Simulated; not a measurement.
# GeSi: the cell at several levels of theory

Aim: relax GeSi, CsCl type with PBE and r2SCAN and see how far the functionals disagree on the cell. This is a trial cell built on a prototype, not taken from a measured structure, and it needn't be the compound's ground state.

The runs shown are made with an electronic-structure code. PAW datasets, plane waves, zero pressure. The structure was generated, not taken from experiment, and needn't be the ground state; spin polarisation is off.

1 further run of the same task is left out (for a known fault of the program).

## Step 1: The system as given

This is the cell as the run starts from it, not yet at rest; its lengths are not the crystal's.

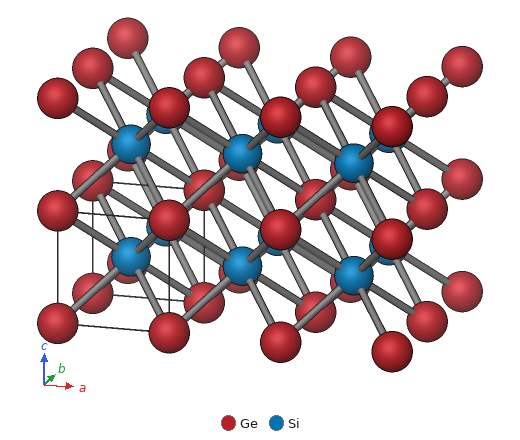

View slightly off an axis; germanium red, silicon blue. 3×2×2 cells are drawn.

As a file:

```
CELL_PARAMETERS angstrom
3.00120 0.00000 0.00000
0.00000 3.00120 0.00000
0.00000 0.00000 3.00120
ATOMIC_POSITIONS crystal
Ge 0.00000 0.00000 0.00000
Si 0.50000 0.50000 0.50000
```

## Step 2: Relaxation with PBE

The input, input.yaml:

```yaml
crystal:
  lattice:
    - [3.0011971804, 0.0, 0.0]
    - [0.0, 3.0011971804, 0.0]
    - [0.0, 0.0, 3.0011971804]
  atoms:
    - { symbol: Ge, position: [0.0, 0.0, 0.0] }
    - { symbol: Si, position: [0.5, 0.5, 0.5] }
kpoints:
  mp_grid: { grid: [8, 8, 8] }
hamiltonian:
  xc: pbe
scf:
  occupations: { method: fermi_dirac, width: 0.02 }
relax:
  f_tol: 0.005
  cell: {}
```

Started as:

```sh
> dft run input.yaml --threads 2 --pin off --max-ram 2211MiB --backend cpu --events-out ev --progress --plain --runs-dir out
```

What it wrote:

```text
Warning: RAYON_NUM_THREADS=2 ignored (pool sized by the plan → 2); use --threads N
Engine: dft, aarch64-unknown-linux-gnu
Pseudopotentials: kind: paw
Pseudopotential: Ge, paw, valence charge 14, recommended cutoff 420 eV (normal), Ge.paw
Pseudopotential: Si, paw, valence charge 4, recommended cutoff 420 eV (normal), Si.paw
Functional definition: PBE
  parameter kappa = 0.804
  parameter beta = 0.06672455060314922
  exchange = pbe_x(kappa = kappa, mu = beta*pi^2/3)
  correlation = pbe_c(beta = beta)
Crystal: 2 atoms, lattice volume = 27.032 Å³
Basis set: ecut = 420 eV, 515 PW (Γ), exchange–correlation on 48×48×48 points (8 copies of the dense FFT grid, shifted against one another)
Bands: 13, of which v1, the nominal top of the filled ones, is band 9 counted from 1 (8 counted from 0)
Symmetry: 48 space group operations
Space group: Pm-3m (ITA 221), of the structure as read, at distance tolerance 3.0e-5 Å
k-points: 35 of 512
Non-local potential: Ge, projectors of the file, l = 0: 2, l = 1: 2, l = 2: 3, l = 3: 1
Non-local potential: Si, projectors of the file, l = 0: 2, l = 1: 2, l = 2: 2
PAW form: soft (Blöchl's): semilocal exchange-correlation on the pseudo side does not see the compensation charge
PAW one-centre angular grid: Ge, 590 points (default); XC on 64 Gauss nodes
PAW one-centre angular grid: Si, 110 points (default); XC on 64 Gauss nodes
Initial density: superposition of atomic densities (neutral atoms: chi_scale 0, normalization atom), corrected by the library's trained network
Initial wavefunctions: pseudopotential atomic-orbital guess
Functional: x = pbe(κ = 0.804, μ = 0.2195149727645171), c = pbe(β = 0.06672455060314922)
SCF iter   1: F=—  HF=-4929.215385 eV  |F-HF|=—  |Δ(HF+E_count)|=         —  Δρ=2.42e-3  dr2=1.11e-3  ethr=1.77e-3  ⟨swp⟩=5.4  Hψ=5593  notcnv=0
automatic band count: the SCF goes on with 17 bands, as 13 were too few: the levels above may hold too much charge
preconditioner: auto → none  [metal: Δε(μ)=0.032 eV  Ē_g=25.515 eV  σ=0.020 eV  W_gap=0.38  n_scr=6 (ndim 8)  ℏωp=30.3 eV  f_vac=0.000  D(μ)=3.10/eV (n_scr^D=32)  sad-step TF]
SCF iter   2: F=—  HF=-4929.215219 eV  |F-HF|=—  |Δ(HF+E_count)|=   1.66e-4  Δρ=1.41e-3  dr2=5.59e-4  ethr=6.17e-6  ⟨swp⟩=2.4  Hψ=1158  notcnv=0  defer=51
SCF iter   3: F=—  HF=-4929.215298 eV  |F-HF|=—  |Δ(HF+E_count)|=   7.89e-5  Δρ=9.12e-4  dr2=2.08e-4  ethr=3.10e-6  ⟨swp⟩=2.0  Hψ=1025  notcnv=0  defer=51
SCF iter   4: F=—  HF=-4929.215119 eV  |F-HF|=—  |Δ(HF+E_count)|=   1.79e-4  Δρ=2.21e-4  dr2=5.62e-6  ethr=1.15e-6  ⟨swp⟩=2.0  Hψ=864  notcnv=0  defer=51
SCF iter   5: F=—  HF=-4929.215089 eV  |F-HF|=—  |Δ(HF+E_count)|=   3.02e-5  Δρ=6.16e-5  dr2=5.64e-7  ethr=3.12e-8  ⟨swp⟩=2.0  Hψ=689  notcnv=0  defer=51
SCF iter   6: F=-4929.215089 eV  HF=-4929.215089 eV  |F-HF|=1.04e-7  |Δ(HF+E_count)|=   3.14e-7  Δρ=1.42e-5  dr2=4.08e-8  ethr=5.56e-10  ⟨swp⟩=4.0  Hψ=1694  notcnv=0
SCF 1 converged in 6 iterations: F = -4929.215089 eV  dr2 = 4.08e-8
relax step   1: F+E_penalty+E_count = -4929.21508856 eV  Δ(F+E_penalty+E_count) = +0.000e0 eV  max|allowed force component| = 2.958e-31 eV/Å  Δτ_max = 0.0000 Å  P = +28.735 GPa  Ω = 27.032 Å³  (6 SCF iters, dr2 threshold 1.00e-7 eV, accepted)
Crystal: 2 atoms, lattice volume = 31.182 Å³
Basis set: ecut = 420 eV, 619 PW (Γ), exchange–correlation on 48×48×48 points (8 copies of the dense FFT grid, shifted against one another)
Bands: 17, of which v1, the nominal top of the filled ones, is band 9 counted from 1 (8 counted from 0)
Initial density: handed on by an earlier stage of this run
Initial wavefunctions: those handed on with the density
iter 1 solved again at ethr=2.70e-5 eV; its pass at ethr=3.10e-3 eV (dr2=4.87e-3 eV) is discarded
SCF iter   1: F=—  HF=-4929.645887 eV  |F-HF|=—  |Δ(HF+E_count)|=         —  Δρ=4.35e-3  dr2=5.05e-3  ethr=2.70e-5  ⟨swp⟩=2.1  Hψ=4012  notcnv=0
preconditioner: auto → none  [metal: Δε(μ)=0.035 eV  Ē_g=24.583 eV  σ=0.020 eV  W_gap=0.36  n_scr=6 (ndim 8)  ℏωp=28.2 eV  f_vac=0.000  D(μ)=2.90/eV (n_scr^D=32)]
SCF iter   2: F=—  HF=-4929.644659 eV  |F-HF|=—  |Δ(HF+E_count)|=   1.23e-3  Δρ=2.03e-3  dr2=7.19e-4  ethr=2.70e-5  ⟨swp⟩=2.7  Hψ=1006  notcnv=0
SCF iter   3: F=—  HF=-4929.644648 eV  |F-HF|=—  |Δ(HF+E_count)|=   1.15e-5  Δρ=6.24e-4  dr2=9.88e-5  ethr=3.99e-6  ⟨swp⟩=2.0  Hψ=1131  notcnv=0
SCF iter   4: F=—  HF=-4929.644612 eV  |F-HF|=—  |Δ(HF+E_count)|=   3.63e-5  Δρ=1.23e-4  dr2=2.31e-6  ethr=5.49e-7  ⟨swp⟩=2.0  Hψ=899  notcnv=0
SCF iter   5: F=—  HF=-4929.644613 eV  |F-HF|=—  |Δ(HF+E_count)|=   9.47e-7  Δρ=2.16e-5  dr2=7.16e-8  ethr=1.11e-9  ⟨swp⟩=4.0  Hψ=1698  notcnv=0
SCF iter   6: F=-4929.644613 eV  HF=-4929.644613 eV  |F-HF|=5.09e-10  |Δ(HF+E_count)|=   2.06e-8  Δρ=2.07e-6  dr2=5.48e-10  ethr=3.98e-10  ⟨swp⟩=4.0  Hψ=1492  notcnv=0
SCF 2 converged in 6 iterations: F = -4929.644613 eV  dr2 = 5.48e-10
relax step   2: F+E_penalty+E_count = -4929.64461263 eV  Δ(F+E_penalty+E_count) = -4.295e-1 eV  max|allowed force component| = 4.930e-32 eV/Å  Δτ_max = 0.0000 Å  P = +7.454 GPa  Ω = 31.182 Å³  energy of the carried Pulay correction = -1.240e-3 eV  (6 SCF iters, dr2 threshold 2.00e-7 eV, accepted)
Crystal: 2 atoms, lattice volume = 32.950 Å³
iter 1 solved again at ethr=3.25e-6 eV; its pass at ethr=3.10e-3 eV (dr2=5.85e-4 eV) is discarded
SCF iter   1: F=—  HF=-4929.696146 eV  |F-HF|=—  |Δ(HF+E_count)|=         —  Δρ=1.54e-3  dr2=6.10e-4  ethr=3.25e-6  ⟨swp⟩=2.2  Hψ=4206  notcnv=0
preconditioner: auto → none  [insulator: Δε(μ)=0.078 eV  Ē_g=24.155 eV  σ=0.020 eV  W_gap=0.66  n_scr=6 (ndim 8)  ℏωp=27.4 eV  f_vac=0.000  D(μ)=1.62/eV (n_scr^D=18)  ε∞_Penn≈2.3]
SCF iter   2: F=—  HF=-4929.696008 eV  |F-HF|=—  |Δ(HF+E_count)|=   1.38e-4  Δρ=7.21e-4  dr2=9.66e-5  ethr=3.25e-6  ⟨swp⟩=1.9  Hψ=696  notcnv=0
SCF iter   3: F=—  HF=-4929.695993 eV  |F-HF|=—  |Δ(HF+E_count)|=   1.51e-5  Δρ=1.83e-4  dr2=1.18e-5  ethr=5.37e-7  ⟨swp⟩=2.1  Hψ=861  notcnv=0
SCF iter   4: F=—  HF=-4929.695990 eV  |F-HF|=—  |Δ(HF+E_count)|=   2.71e-6  Δρ=4.18e-5  dr2=3.08e-7  ethr=6.56e-8  ⟨swp⟩=2.0  Hψ=904  notcnv=0
SCF iter   5: F=-4929.695990 eV  HF=-4929.695990 eV  |F-HF|=3.04e-9  |Δ(HF+E_count)|=   1.11e-7  Δρ=7.73e-6  dr2=1.07e-8  ethr=1.11e-9  ⟨swp⟩=4.0  Hψ=1507  notcnv=0
SCF 3 converged in 5 iterations: F = -4929.695990 eV  dr2 = 1.07e-8
relax step   3: F+E_penalty+E_count = -4929.69599024 eV  Δ(F+E_penalty+E_count) = -5.138e-2 eV  max|allowed force component| = 2.327e-31 eV/Å  Δτ_max = 0.0000 Å  P = +2.110 GPa  Ω = 32.950 Å³  energy of the carried Pulay correction = -1.716e-3 eV  (5 SCF iters, dr2 threshold 2.00e-7 eV, accepted)
Crystal: 2 atoms, lattice volume = 33.848 Å³
Basis set: ecut = 420 eV, 691 PW (Γ), exchange–correlation on 48×48×48 points (8 copies of the dense FFT grid, shifted against one another)
iter 1 solved again at ethr=1.13e-6 eV; its pass at ethr=3.10e-3 eV (dr2=2.03e-4 eV) is discarded
SCF iter   1: F=—  HF=-4929.701405 eV  |F-HF|=—  |Δ(HF+E_count)|=         —  Δρ=8.60e-4  dr2=2.60e-4  ethr=1.13e-6  ⟨swp⟩=2.0  Hψ=4055  notcnv=0
preconditioner: auto → none  [insulator: Δε(μ)=0.067 eV  Ē_g=23.968 eV  σ=0.020 eV  W_gap=0.68  n_scr=6 (ndim 8)  ℏωp=27.1 eV  f_vac=0.000  D(μ)=2.07/eV (n_scr^D=18)  ε∞_Penn≈2.3]
SCF iter   2: F=—  HF=-4929.701335 eV  |F-HF|=—  |Δ(HF+E_count)|=   6.94e-5  Δρ=3.68e-4  dr2=2.86e-5  ethr=1.13e-6  ⟨swp⟩=2.0  Hψ=688  notcnv=0
SCF iter   3: F=—  HF=-4929.701329 eV  |F-HF|=—  |Δ(HF+E_count)|=   5.73e-6  Δρ=1.45e-4  dr2=4.77e-6  ethr=1.59e-7  ⟨swp⟩=2.0  Hψ=788  notcnv=0
SCF iter   4: F=-4929.701330 eV  HF=-4929.701330 eV  |F-HF|=9.56e-8  |Δ(HF+E_count)|=   5.16e-7  Δρ=2.94e-5  dr2=1.38e-7  ethr=1.11e-9  ⟨swp⟩=2.9  Hψ=2228  notcnv=0
SCF 4 converged in 4 iterations: F = -4929.701330 eV  dr2 = 1.38e-7
relax step   4: F+E_penalty+E_count = -4929.70132984 eV  Δ(F+E_penalty+E_count) = -5.340e-3 eV  max|allowed force component| = 3.698e-32 eV/Å  Δτ_max = 0.0000 Å  P = -0.029 GPa  Ω = 33.848 Å³  energy of the carried Pulay correction = -1.948e-3 eV  (4 SCF iters, dr2 threshold 2.00e-7 eV, accepted)
Initial wavefunctions: pseudopotential atomic-orbital guess (no wavefunctions were taken with the density)
iter 1 solved again at ethr=8.54e-7 eV; its pass at ethr=3.10e-3 eV (dr2=1.54e-4 eV) is discarded
SCF iter   1: F=—  HF=-4929.689698 eV  |F-HF|=—  |Δ(HF+E_count)|=         —  Δρ=4.11e-3  dr2=1.36e-4  ethr=8.54e-7  ⟨swp⟩=2.1  Hψ=4453  notcnv=0
preconditioner: auto → none  [insulator: Δε(μ)=0.067 eV  Ē_g=23.952 eV  σ=0.020 eV  W_gap=0.68  n_scr=6 (ndim 8)  ℏωp=27.1 eV  f_vac=0.000  D(μ)=2.15/eV (n_scr^D=26)  ε∞_Penn≈2.3]
SCF iter   2: F=—  HF=-4929.702747 eV  |F-HF|=—  |Δ(HF+E_count)|=   1.30e-2  Δρ=2.06e-3  dr2=3.56e-5  ethr=7.54e-7  ⟨swp⟩=3.0  Hψ=951  notcnv=0
SCF iter   3: F=—  HF=-4929.706935 eV  |F-HF|=—  |Δ(HF+E_count)|=   4.19e-3  Δρ=3.13e-4  dr2=1.25e-6  ethr=1.98e-7  ⟨swp⟩=2.0  Hψ=902  notcnv=0
SCF iter   4: F=—  HF=-4929.707025 eV  |F-HF|=—  |Δ(HF+E_count)|=   8.99e-5  Δρ=1.37e-5  dr2=1.41e-7  ethr=6.94e-9  ⟨swp⟩=2.0  Hψ=890  notcnv=0
SCF iter   5: F=—  HF=-4929.707025 eV  |F-HF|=—  |Δ(HF+E_count)|=   5.58e-8  Δρ=2.68e-6  dr2=1.41e-9  ethr=7.86e-10  ⟨swp⟩=2.6  Hψ=913  notcnv=0
SCF iter   6: F=—  HF=-4929.707025 eV  |F-HF|=—  |Δ(HF+E_count)|=  5.22e-10  Δρ=1.29e-6  dr2=1.22e-10  ethr=7.83e-12  ⟨swp⟩=2.5  Hψ=942  notcnv=0
SCF iter   7: F=-4929.707025 eV  HF=-4929.707025 eV  |F-HF|=4.55e-12  |Δ(HF+E_count)|=  9.64e-10  Δρ=1.24e-7  dr2=3.17e-12  ethr=1.00e-12  ⟨swp⟩=5.0  Hψ=1841  notcnv=0
SCF 5 converged in 7 iterations: F = -4929.707025 eV  dr2 = 3.17e-12
relax step   5: F+E_penalty+E_count = -4929.70702512 eV  Δ(F+E_penalty+E_count) = -5.695e-3 eV  max|allowed force component| = 1.335e-32 eV/Å  Δτ_max = 0.0000 Å  P = +0.274 GPa  Ω = 33.848 Å³  stress off target by 2.74e-1 GPa  SCF on the basis re-selected at this cell (its energy is not comparable with the rows above)  (7 SCF iters)
basis re-selected at this cell: Δ(F+E_penalty+E_count) = -5.695e-3 eV, ΔP = +0.303 GPa vs the last step (what re-selecting the basis moved, of the pressure what is left beyond the Pulay correction that the steps carried, after the strain that the cell walked since its last selection, with what the two solves' SCF thresholds leave and, on support functions, any second-order correction that the steps lacked; it is no measure of the basis error at this ecutwfc). This SCF's stress stands 2.74e-1 GPa from its target on what of the cell is left free (relax.cell.stress_tol is 5.00e-2 GPa) and its largest allowed force component is 1.34e-32 eV/Å (relax.f_tol is 5.00e-3 eV/Å): not within both, so this SCF does not close the relaxation
Crystal: 2 atoms, lattice volume = 33.971 Å³
iter 1 solved again at ethr=4.48e-8 eV; its pass at ethr=3.10e-3 eV (dr2=8.07e-6 eV) is discarded
SCF iter   1: F=—  HF=-4929.707125 eV  |F-HF|=—  |Δ(HF+E_count)|=         —  Δρ=1.29e-4  dr2=5.61e-6  ethr=4.48e-8  ⟨swp⟩=2.0  Hψ=3606  notcnv=0
preconditioner: auto → none  [insulator: Δε(μ)=0.057 eV  Ē_g=23.924 eV  σ=0.020 eV  W_gap=0.61  n_scr=6 (ndim 8)  ℏωp=27.0 eV  f_vac=0.000  D(μ)=2.25/eV (n_scr^D=26)  ε∞_Penn≈2.3]
SCF iter   2: F=—  HF=-4929.707122 eV  |F-HF|=—  |Δ(HF+E_count)|=   3.03e-6  Δρ=5.89e-5  dr2=6.84e-7  ethr=3.11e-8  ⟨swp⟩=2.4  Hψ=850  notcnv=0
SCF iter   3: F=-4929.707122 eV  HF=-4929.707122 eV  |F-HF|=7.07e-9  |Δ(HF+E_count)|=   5.91e-8  Δρ=2.34e-5  dr2=1.13e-7  ethr=1.04e-9  ⟨swp⟩=4.0  Hψ=1504  notcnv=0
SCF 6 converged in 3 iterations: F = -4929.707122 eV  dr2 = 1.13e-7
relax step   6: F+E_penalty+E_count = -4929.70712161 eV  Δ(F+E_penalty+E_count) = -9.650e-5 eV  max|allowed force component| = 9.655e-31 eV/Å  Δτ_max = 0.0000 Å  P = +0.038 GPa  Ω = 33.971 Å³  energy of the carried Pulay correction = -2.290e-5 eV  (3 SCF iters, dr2 threshold 1.88e-7 eV, accepted)
iter 1 solved again at ethr=1.53e-7 eV; its pass at ethr=3.10e-3 eV (dr2=2.75e-5 eV) is discarded
SCF iter   1: F=—  HF=-4929.706596 eV  |F-HF|=—  |Δ(HF+E_count)|=         —  Δρ=6.98e-4  dr2=3.55e-6  ethr=1.53e-7  ⟨swp⟩=2.9  Hψ=4544  notcnv=0
preconditioner: auto → none  [insulator: Δε(μ)=0.057 eV  Ē_g=23.922 eV  σ=0.020 eV  W_gap=0.61  n_scr=6 (ndim 8)  ℏωp=27.0 eV  f_vac=0.000  D(μ)=2.26/eV (n_scr^D=26)  ε∞_Penn≈2.3]
SCF iter   2: F=—  HF=-4929.707003 eV  |F-HF|=—  |Δ(HF+E_count)|=   4.07e-4  Δρ=3.49e-4  dr2=8.71e-7  ethr=1.97e-8  ⟨swp⟩=1.0  Hψ=595  notcnv=0
SCF iter   3: F=—  HF=-4929.707137 eV  |F-HF|=—  |Δ(HF+E_count)|=   1.34e-4  Δρ=7.48e-6  dr2=1.69e-8  ethr=4.84e-9  ⟨swp⟩=1.0  Hψ=595  notcnv=0
SCF iter   4: F=—  HF=-4929.707137 eV  |F-HF|=—  |Δ(HF+E_count)|=   1.85e-8  Δρ=1.16e-6  dr2=4.22e-10  ethr=9.41e-11  ⟨swp⟩=2.0  Hψ=895  notcnv=0
SCF iter   5: F=-4929.707137 eV  HF=-4929.707137 eV  |F-HF|=9.09e-13  |Δ(HF+E_count)|=  3.63e-10  Δρ=2.20e-7  dr2=5.07e-12  ethr=1.00e-12  ⟨swp⟩=3.9  Hψ=2385  notcnv=0
SCF 7 converged in 5 iterations: F = -4929.707137 eV  dr2 = 5.07e-12
relax step   7: F+E_penalty+E_count = -4929.70713655 eV  Δ(F+E_penalty+E_count) = -1.494e-5 eV  max|allowed force component| = 8.628e-32 eV/Å  Δτ_max = 0.0000 Å  P = +0.037 GPa  Ω = 33.971 Å³  stress off target by 3.73e-2 GPa  SCF on the basis re-selected at this cell (its energy is not comparable with the rows above)  (5 SCF iters)
basis re-selected at this cell: Δ(F+E_penalty+E_count) = -1.494e-5 eV, ΔP = -0.001 GPa vs the last step (what re-selecting the basis moved, of the pressure what is left beyond the Pulay correction that the steps carried, after the strain that the cell walked since its last selection, with what the two solves' SCF thresholds leave and, on support functions, any second-order correction that the steps lacked; it is no measure of the basis error at this ecutwfc). This SCF's stress stands 3.73e-2 GPa from its target on what of the cell is left free (relax.cell.stress_tol is 5.00e-2 GPa) and its largest allowed force component is 8.63e-32 eV/Å (relax.f_tol is 5.00e-3 eV/Å): within both
SCF converged after 5 iterations
Free energy (F): -4929.707137 eV
Harris-Foulkes:  -4929.707137 eV  (|F-HF|=9.09e-13)
Internal energy: -4929.704010 eV  (E = F + TS)
E sigma→0 (E₀):  -4929.705573 eV
Entropy (-TS):   -0.003127 eV (-1.563 meV/atom)
Fermi energy:    10.603607 eV
--- Per-component energies (eV) ---
  E_band       = -97.795651
  E_kinetic    = 149.768347
  E_local      = -2379.919857  (includes V_loc(G=0)·N_el)
  E_nonlocal   = 441.389101
  E_hartree    = 1055.879669
  E_xc         = -131.071469
  E_vxc        = -111.642555  (∫ρ·V_xc dr)
  E_paw        = -2528.889475  (= ΣΔE_a)
  E_vpaw       = -309.150297  (= ΣTr[D̂ρ^β])
  E_aug_tail   = 0.000169  (compensation charges beyond the density's cutoff)
  E_ewald      = -1536.860495
  E_smearing   = -0.003127  (= −TS)
  E_closure    = 0.000000  (closes the sum)
  Σ components = -4929.707137   (vs F -4929.707137, Δ=0.00e0)
--- Forces (eV/Å), atoms counted from 1 ---
  atom   1  Ge     0.00000000     0.00000000     0.00000000
  atom   2  Si     0.00000000     0.00000000    -0.00000000
  max |Σ_I F_I| component: 2.71e-31 eV/Å
--- Stress (GPa, compression-positive) ---
        0.037296      -0.000000       0.000000
       -0.000000       0.037296       0.000000
        0.000000       0.000000       0.037296
  P = ⅓ Tr σ = 0.0373 GPa (0.373 kbar)
--- Relaxed structure (5 steps of the walk, 5 accepted, 2 SCFs on fresh bases) ---
  F+E_penalty+E_count = -4929.70713655 eV   max|allowed force component| = 8.628e-32 eV/Å   (the final SCF, on the basis selected at the relaxed cell)
  cell:  # Å, volume = 33.9709 Å³
    - [3.238686602997887, 8.024708101613477e-35, -6.580260643323056e-34]
    - [5.938283995193977e-34, 3.238686602997887, -5.135813185032629e-34]
    - [-6.580260643323056e-34, -5.135813185032629e-34, 3.238686602997887]
  atoms:
    - { symbol: Ge, position: [5.3476713586299534e-36, -2.1390685434520498e-35, -1.0695342717260437e-35] }
    - { symbol: Si, position: [0.5, 0.5, 0.5] }
```

Wall time 5.1 s (2 threads of Arm Neoverse V1, shared host); peak memory 0.3 GiB.

The path of the relaxation:

```
step  energy change (meV/atom)  largest force (eV/Å)  pressure (GPa)  volume (Å³/atom)
   1                       0.0                0.0000           28.73            13.516
   2                    -214.8                0.0000            7.45            15.591
   3                    -240.5                0.0000            2.11            16.475
   4                    -243.1                0.0000           -0.03            16.924
   5                    -246.0                0.0000            0.27            16.924
   6                    -246.0                0.0000            0.04            16.985
   7                    -246.0                0.0000            0.04            16.985
```

Step 5 solves the same cell on a plane-wave basis chosen anew, so the energy can jump there without a move.

The table lists every geometry solved, with passes on a fresh basis, whose energies don't compare exactly with the rows above.

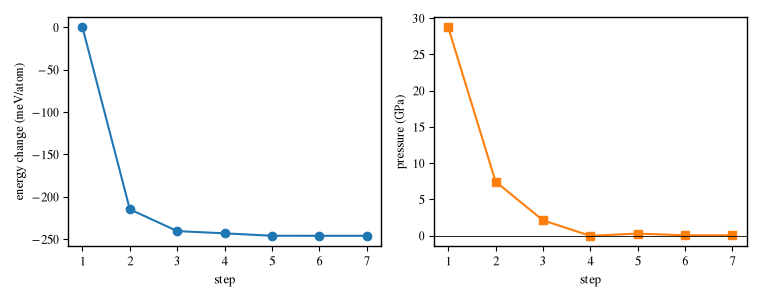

Energy and pressure along the relaxation.

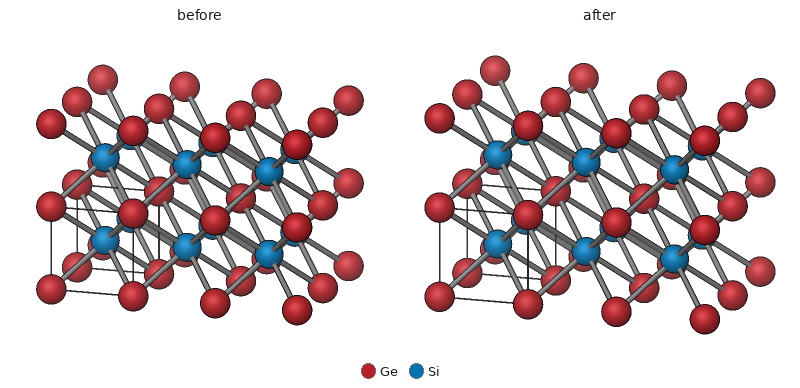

Before and after, at one scale.

|  | before | after | change |
| --- | --- | --- | --- |
| a (Å) | 3.001 | 3.239 | +7.91 % |
| volume (Å³/atom) | 13.516 | 16.985 | +25.67 % |
| shortest distance (Å) | 2.599 | 2.805 | +7.91 % |
| space group | Pm-3m | Pm-3m | same |

(Part 1 of 2 ends here.)
